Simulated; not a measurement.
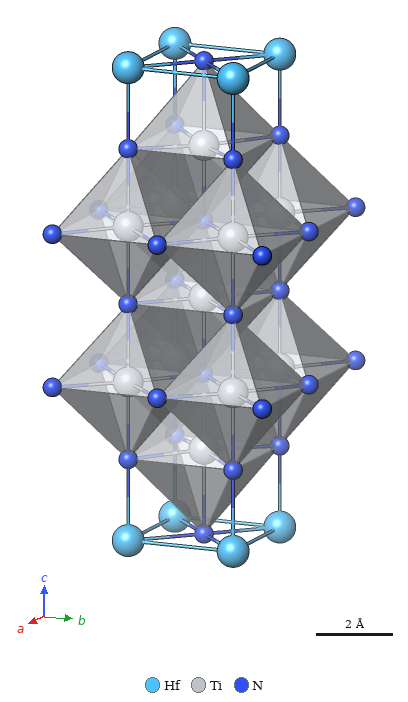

The structure (polyhedral view of the cell of the calculation, seen slightly off an axis; polyhedra are completed across the faces of the cell). An atom can appear more than once, as a periodic image.

**Single-point calculation, with input and output: HfTi5N6**

HfTi5N6 (P4/mmm, 12 atoms in the cell), computed with DFT, PBE, plane waves, PAW, Ueff = 6 eV on Hf d, no spin polarisation.

The structure was made by a generator, so it may or may not be a known phase.

### Input
```yaml
crystal:
  lattice:
    - [3.0520619, 0.0, 0.0]
    - [0.0, 3.0520619, 0.0]
    - [0.0, 0.0, 12.9244067]
  atoms:
    - { symbol: Hf, position: [0.0, 0.0, 0.0] }
    - { symbol: Ti, position: [0.5, 0.5, 0.178734] }
    - { symbol: Ti, position: [0.0, 0.0, 0.335577] }
    - { symbol: Ti, position: [0.5, 0.5, 0.5] }
    - { symbol: Ti, position: [0.0, 0.0, 0.664423] }
    - { symbol: Ti, position: [0.5, 0.5, 0.821266] }
    - { symbol: "N", position: [0.0, 0.0, 0.171841] }
    - { symbol: "N", position: [0.5, 0.5, 0.338067] }
    - { symbol: "N", position: [0.0, 0.0, 0.5] }
    - { symbol: "N", position: [0.5, 0.5, 0.661933] }
    - { symbol: "N", position: [0.0, 0.0, 0.828159] }
    - { symbol: "N", position: [0.5, 0.5, 0.0] }
basis:
  ecutwfc: "250 eV"
kpoints:
  mp_grid: { grid: [12, 12, 4] }
hamiltonian:
  xc: pbe
  hubbard: { sites: [{ species: Hf, l: d, u_eff: 6.0 }], double_counting: fll }
scf:
  occupations: { method: gaussian, width: 0.1 }
output:
  forces: true
  eigenvalues: true
  stress: true
accuracy: medium
```

Launch command:
```bash
dft run input.yaml --threads 4 --pin off --max-ram 8192MiB --backend cpu --events-out ev --progress --plain --runs-dir out
```

### The program's output
```
Warning: basis.ecutwfc = 250 eV is below the records' recommended 420 eV, and the density's cutoff is lower with it unless basis.ecutrho_ratio is high enough to keep the records' density cutoff: compare with a run at a higher cutoff
Hf: projections on atomic orbitals take those of the free atom [Kr 4d10] 4f14 5s2 5p6 5d2 6s2, of charge +0.00 (hamiltonian.pseudopotentials.projection_atoms); the dataset's partial waves leave at most 4.9e-5 of an orbital's norm unspanned inside its sphere
Ti: projections on atomic orbitals take those of the free atom [Ne] 3s2 3p6 3d2 4s2, of charge +0.00 (hamiltonian.pseudopotentials.projection_atoms); the dataset's partial waves leave at most 4.1e-7 of an orbital's norm unspanned inside its sphere
N: projections on atomic orbitals take those of the free atom [He] 2s2 2p3, of charge +0.00 (hamiltonian.pseudopotentials.projection_atoms); the dataset's partial waves leave at most 9.3e-9 of an orbital's norm unspanned inside its sphere
Engine: dft, x86_64-unknown-linux-gnu
Pseudopotentials: kind: paw
Pseudopotential: Hf, paw, valence charge 26, recommended cutoff 420 eV (normal), Hf.paw
Pseudopotential: Ti, paw, valence charge 12, recommended cutoff 420 eV (normal), Ti.paw
Pseudopotential: N, paw, valence charge 5, recommended cutoff 420 eV (normal), N.paw
Functional definition: PBE
  parameter kappa = 0.804
  parameter beta = 0.06672455060314922
  exchange = pbe_x(kappa = kappa, mu = beta*pi^2/3)
  correlation = pbe_c(beta = beta)
Crystal: 12 atoms, lattice volume = 120.392 Å³
Basis set: ecut = 250 eV, 1053 PW (Γ), exchange–correlation on 32×32×144 points (8 copies of the dense FFT grid, shifted against one another)
Bands: 70, of which v1, the nominal top of the filled ones, is band 58 counted from 1 (57 counted from 0)
Symmetry: 16 space group operations
Space group: P4/mmm (ITA 123), of the structure as read, at distance tolerance 4.9e-5 Å
k-points: 84 of 576
Non-local potential: Hf, projectors of the file, l = 0: 3, l = 1: 2, l = 2: 2, l = 3: 3
Non-local potential: Ti, projectors of the file, l = 0: 3, l = 1: 2, l = 2: 3, l = 3: 1
Non-local potential: N, projectors of the file, l = 0: 2, l = 1: 2, l = 2: 1
PAW form: soft (Blöchl's): semilocal exchange-correlation on the pseudo side does not see the compensation charge
PAW one-centre angular grid: Hf, 590 points (default); XC on 64 Gauss nodes
PAW one-centre angular grid: Ti, 590 points (default); XC on 64 Gauss nodes
PAW one-centre angular grid: N, 110 points (default); XC on 64 Gauss nodes
Initial density: superposition of atomic densities (chi_scale 0.1, normalization cell, long waves of neutral atoms (reshape's long-wave potential 2.81 eV rms, cloud 2.46 Å wide))
Initial wavefunctions: pseudopotential atomic-orbital guess
Functional: x = pbe(κ = 0.804, μ = 0.2195149727645171), c = pbe(β = 0.06672455060314922)
SCF iter   1: F=—  HF=-30527.589784 eV  |F-HF|=—  |Δ(HF+E_count)|=         —  Δρ=8.62e-2  dr2=9.46e0  ethr=3.10e-3  ⟨swp⟩=4.2  Hψ=17444  notcnv=0
preconditioner: auto → Kerker (q_TF=auto, 2.711 Å⁻¹)  [metal: Δε(μ)=0.014 eV  Ē_g=19.081 eV  σ=0.100 eV  W_gap=0.08  n_scr=38 (ndim 8)  ℏωp=34.2 eV  f_vac=0.000  D(μ)=4.40/eV (n_scr^D=38)]
SCF iter   2: F=—  HF=-30525.477130 eV  |F-HF|=—  |Δ(HF+E_count)|=    2.11e0  Δρ=4.00e-2  dr2=9.17e-1  ethr=3.10e-3  ⟨swp⟩=2.8  Hψ=12193  notcnv=0  defer=396
SCF iter   3: F=—  HF=-30525.404519 eV  |F-HF|=—  |Δ(HF+E_count)|=   7.26e-2  Δρ=2.01e-2  dr2=3.10e-1  ethr=7.90e-4  ⟨swp⟩=2.0  Hψ=7017  notcnv=0  defer=388
SCF iter   4: F=—  HF=-30525.368315 eV  |F-HF|=—  |Δ(HF+E_count)|=   3.62e-2  Δρ=5.19e-3  dr2=3.46e-2  ethr=2.67e-4  ⟨swp⟩=2.1  Hψ=10818  notcnv=0  defer=390
SCF iter   5: F=—  HF=-30525.368231 eV  |F-HF|=—  |Δ(HF+E_count)|=   8.38e-5  Δρ=4.02e-3  dr2=1.01e-1  ethr=2.98e-5  ⟨swp⟩=2.2  Hψ=10826  notcnv=0  defer=390  recentre
SCF iter   6: F=—  HF=-30525.365954 eV  |F-HF|=—  |Δ(HF+E_count)|=   2.28e-3  Δρ=2.08e-3  dr2=8.22e-3  ethr=2.98e-5  ⟨swp⟩=2.0  Hψ=6537  notcnv=0  defer=392
SCF iter   7: F=—  HF=-30525.365567 eV  |F-HF|=—  |Δ(HF+E_count)|=   3.87e-4  Δρ=1.10e-3  dr2=1.01e-2  ethr=7.09e-6  ⟨swp⟩=2.0  Hψ=7090  notcnv=0  defer=392
SCF iter   8: F=—  HF=-30525.365257 eV  |F-HF|=—  |Δ(HF+E_count)|=   3.10e-4  Δρ=3.78e-4  dr2=1.24e-3  ethr=7.09e-6  ⟨swp⟩=1.3  Hψ=5526  notcnv=0  defer=392
SCF iter   9: F=—  HF=-30525.365217 eV  |F-HF|=—  |Δ(HF+E_count)|=   3.94e-5  Δρ=9.48e-5  dr2=3.18e-5  ethr=1.07e-6  ⟨swp⟩=1.4  Hψ=5537  notcnv=0  defer=392
SCF iter  10: F=—  HF=-30525.365212 eV  |F-HF|=—  |Δ(HF+E_count)|=   5.33e-6  Δρ=4.05e-5  dr2=5.40e-6  ethr=2.74e-8  ⟨swp⟩=2.0  Hψ=10689  notcnv=0  defer=390
SCF iter  11: F=—  HF=-30525.365211 eV  |F-HF|=—  |Δ(HF+E_count)|=   5.82e-7  Δρ=1.33e-5  dr2=3.85e-7  ethr=4.65e-9  ⟨swp⟩=2.0  Hψ=8196  notcnv=0  defer=390
SCF iter  12: F=—  HF=-30525.365211 eV  |F-HF|=—  |Δ(HF+E_count)|=   2.76e-8  Δρ=8.87e-6  dr2=1.69e-7  ethr=8.62e-11  ⟨swp⟩=10.2  Hψ=22881  notcnv=0
SCF iter  13: F=-30525.365211 eV  HF=-30525.365211 eV  |F-HF|=7.58e-8  |Δ(HF+E_count)|=   6.77e-9  Δρ=4.92e-6  dr2=8.44e-8  ethr=8.62e-11  ⟨swp⟩=3.4  Hψ=16073  notcnv=0
SCF 1 converged in 13 iterations: F = -30525.365211 eV  dr2 = 8.44e-8
  greatest PAW one-centre occupation: 1.025 electrons in one spin orbital (limit 2), on the Ti atom at site 5 (counted from 0), in its partial waves of l = 1
```

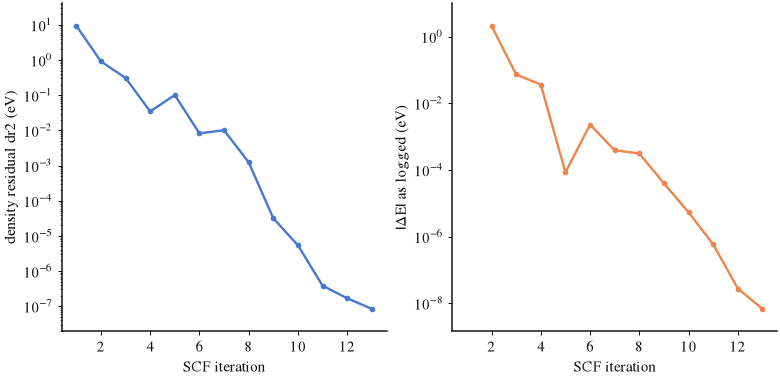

Convergence of the self-consistent field: density residual dr2 and size of the energy change against the SCF iteration. The residual comes down, with one marked jump up, by a factor of about 3, at step 5.

```
SCF converged after 13 iterations
Free energy (F): -30525.365211 eV
Harris-Foulkes:  -30525.365211 eV  (|F-HF|=7.58e-8)
Internal energy: -30525.342767 eV  (E = F + TS)
E sigma→0 (E₀):  -30525.353989 eV
Entropy (-TS):   -0.022444 eV (-1.870 meV/atom)
Fermi energy:    18.240618 eV
--- Per-component energies (eV) ---
  E_band       = -424.935157
  E_kinetic    = 2625.645358
  E_local      = -10983.397819  (includes V_loc(G=0)·N_el)
  E_nonlocal   = -931.152912
  E_hartree    = 4927.974605
  E_xc         = -1171.353947
  E_vxc        = -1365.521476  (∫ρ·V_xc dr)
  E_hubbard    = 5.733972  (on-site DFT+U / exact-exchange correction)
  E_vhub       = 3.657271  (the Hubbard potential's part of the band-sum identity)
  E_paw        = -12958.020718  (= ΣΔE_a)
  E_vpaw       = 369.858361  (= ΣTr[D̂ρ^β])
  E_aug_tail   = 0.017504  (compensation charges beyond the density's cutoff)
  E_ewald      = -12040.788810
  E_smearing   = -0.022444  (= −TS)
  E_closure    = 0.000000  (closes the sum)
  Σ components = -30525.365211   (vs F -30525.365211, Δ=0.00e0)
--- Forces (eV/Å), atoms counted from 1 ---
  atom   1  Hf     0.00000000     0.00000000     0.00000000
  atom   2  Ti     0.00000000     0.00000000     1.21350294
  atom   3  Ti     0.00000000     0.00000000    -0.13326768
  atom   4  Ti     0.00000000     0.00000000     0.00000000
  atom   5  Ti     0.00000000     0.00000000     0.13326768
  atom   6  Ti     0.00000000     0.00000000    -1.21350294
  atom   7  N      0.00000000     0.00000000    -0.08175730
  atom   8  N      0.00000000     0.00000000    -0.02475590
  atom   9  N     -0.00000000     0.00000000     0.00000000
  atom  10  N      0.00000000     0.00000000     0.02475590
  atom  11  N      0.00000000     0.00000000     0.08175730
  atom  12  N      0.00000000     0.00000000     0.00000000
  max |Σ_I F_I| component: 5.64e-29 eV/Å
--- Stress (GPa, compression-positive) ---
       -3.141098       0.000000       0.000000
        0.000000      -3.141098       0.000000
        0.000000       0.000000      -5.039082
  P = ⅓ Tr σ = -3.7738 GPa (-37.738 kbar)
--- Band table (eV; the first three rows and the last of 84) ---
  k-point 0: bands = ["-46.0002", "-40.1024", "-39.9987", "-39.9877", "-39.9241", "-39.9220", "-16.4190", "-16.2599", "-16.2123", "-16.1570", "-16.1570", "-16.0496", "-16.0496", "-16.0482", "-16.0482", "-16.0339", "-15.9829", "-15.9677", "-15.9677", "-15.9553", "-15.9553", "-14.6049", "-14.2649", "-14.2649", "0.6783", "1.4367", "1.6681", "2.1727", "2.2976", "2.5322", "2.5699", "2.5699", "2.5830", "2.6181", "2.6557", "2.6557", "2.6959", "11.8232", "11.8368", "12.4745", "12.9532", "13.4285", "14.7621", "14.7621", "14.9008", "14.9008", "14.9399", "14.9399", "15.1692", "15.1692", "15.2430", "15.2880", "15.2880", "15.7719", "15.8232", "16.0342", "16.0604", "16.0604", "16.9084", "17.1139", "17.6973", "17.6973", "17.7859", "18.7101", "18.8205", "18.8641", "18.9160", "18.9160", "19.1489", "19.5883"]
  k-point 1: bands = ["-46.0003", "-40.1025", "-39.9970", "-39.9896", "-39.9251", "-39.9230", "-16.4277", "-16.2743", "-16.2150", "-16.1663", "-16.1663", "-16.0628", "-16.0628", "-16.0510", "-16.0510", "-16.0218", "-15.9733", "-15.9692", "-15.9692", "-15.9563", "-15.9563", "-14.6060", "-14.2663", "-14.2663", "0.6916", "1.3450", "1.7812", "2.1344", "2.3142", "2.5267", "2.5678", "2.5678", "2.5719", "2.6143", "2.6553", "2.6553", "2.6902", "11.8109", "11.9368", "12.4188", "12.6178", "14.0013", "14.7602", "14.7602", "14.8876", "14.8876", "14.9202", "14.9202", "15.0647", "15.0647", "15.2709", "15.4429", "15.4429", "15.5561", "15.6666", "15.9554", "15.9554", "16.0469", "16.6702", "17.3171", "17.7306", "17.8271", "17.8271", "18.7126", "18.7158", "18.7158", "18.8540", "19.1382", "19.1655", "19.5396"]
  k-point 2: bands = ["-46.0006", "-40.1035", "-39.9953", "-39.9919", "-39.9261", "-39.9256", "-16.4496", "-16.2947", "-16.2291", "-16.1848", "-16.1848", "-16.0826", "-16.0826", "-16.0576", "-16.0576", "-16.0343", "-15.9775", "-15.9756", "-15.9756", "-15.9581", "-15.9581", "-14.6133", "-14.2689", "-14.2689", "0.7058", "1.2806", "1.8804", "2.0752", "2.3230", "2.5151", "2.5634", "2.5634", "2.5707", "2.6011", "2.6479", "2.6479", "2.6790", "11.9346", "11.9350", "12.3189", "12.3208", "14.7467", "14.7467", "14.7804", "14.8722", "14.8956", "14.8956", "14.9058", "14.9058", "14.9768", "14.9768", "15.3420", "15.4086", "15.6116", "15.6116", "15.7859", "15.7859", "16.3140", "16.3829", "17.5039", "17.6212", "17.9746", "17.9746", "18.4847", "18.4847", "18.7049", "18.8320", "19.1751", "19.4782", "19.4850"]
  k-point 83: bands = ["-45.9387", "-40.0435", "-39.9141", "-39.9138", "-39.9117", "-39.9073", "-16.4461", "-16.4461", "-16.3477", "-16.3477", "-16.2616", "-16.2616", "-16.2372", "-16.1543", "-16.1543", "-16.1521", "-16.1521", "-16.1036", "-16.0978", "-16.0649", "-16.0639", "-14.8368", "-14.8368", "-14.4934", "1.9222", "2.3629", "2.4688", "2.5277", "2.5557", "2.5557", "2.5894", "2.6221", "2.6221", "2.6246", "2.7661", "2.8038", "3.0624", "12.4099", "12.4099", "12.4616", "12.4616", "12.7917", "12.7917", "12.8261", "12.8661", "12.8784", "12.8784", "13.9813", "13.9813", "14.0811", "14.1049", "14.1049", "14.3488", "14.3505", "14.4182", "16.1569", "16.1569", "16.7123", "16.7123", "19.1174", "19.1174", "19.5772", "19.5772", "20.0010", "20.0845", "20.2547", "20.3174", "20.3224", "20.3499", "20.4297"]
Occupation matrices written to [file]
```

### Key numbers

- outcome: converged
- space group (tolerance 0.01 Å): P4/mmm (123)
- electrons treated: 116
- free energy: −30525.3652 eV
- Fermi energy: 18.241 eV
- gap on the k-point mesh: none (metallic)
- pressure: −3.77 GPa
- largest force (length of the vector): 1.214 eV/Å
- hardware: 4 threads of Intel Xeon @ 2.50GHz (Skylake/Cascade Lake), 128 GiB of memory available, shared host
- wall time: 11 s (CPU time 43 s)
- peak memory: 0.89 GiB

Settings chosen away from the usual ones: hamiltonian.hubbard set to {"sites": [{"species": "Hf", "l": "d", "u_eff": 6.0}], "double_counting": "fll"}; accuracy set to medium; basis.ecutwfc set to 250 eV (from 420). These settings are looser than, or depart from, a standard set-up, so the numbers are not reference values for this system. The program warns: the cutoff is below the recommended one. Spin–orbit coupling is left out, which matters for Hf.
